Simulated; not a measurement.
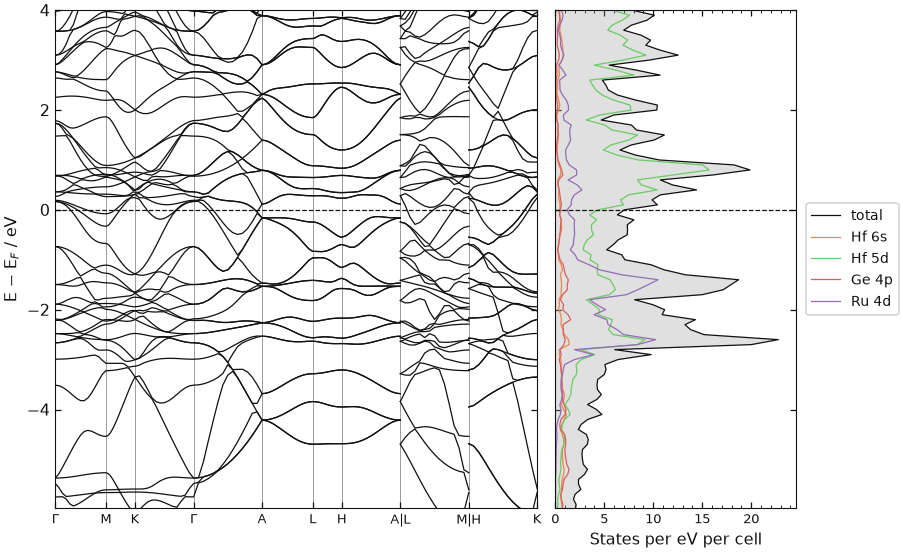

Write a caption that states what the plot shows.

Band structure and density of states of Hf$_{3}$GeRu, space group P6_3/mmc (No. 194), 10 atoms in the cell. Method: DFT PBE, scalar-relativistic, plane waves, PAW, no spin polarisation, 6×6×8 k mesh, 420 eV cutoff. Energies are counted from the Fermi level. The partial curves are projected on Löwdin-orthogonalised atomic shells.

A metal: 4 bands cross the Fermi level along this path. At A the nearest levels lie 0.16 eV below and 0.12 eV above the Fermi level. The density of states at the Fermi level is about 8.3 per eV and cell (mean within 0.25 eV), or 0.83 per atom. By projected weight, the states within 0.3 eV of the Fermi level are Hf 5d (65 %) and Ru 4d (20 %).

The structure is an invented one, so it need not be a known or stable phase. Spin-orbit coupling is left out, which matters for Hf.

The PBE single point behind this (10 atoms in its input) took 5.5 min on one thread of Intel Xeon at 2.7 GHz, with a peak memory of 2 GiB. The host was shared, and the program was a development build.
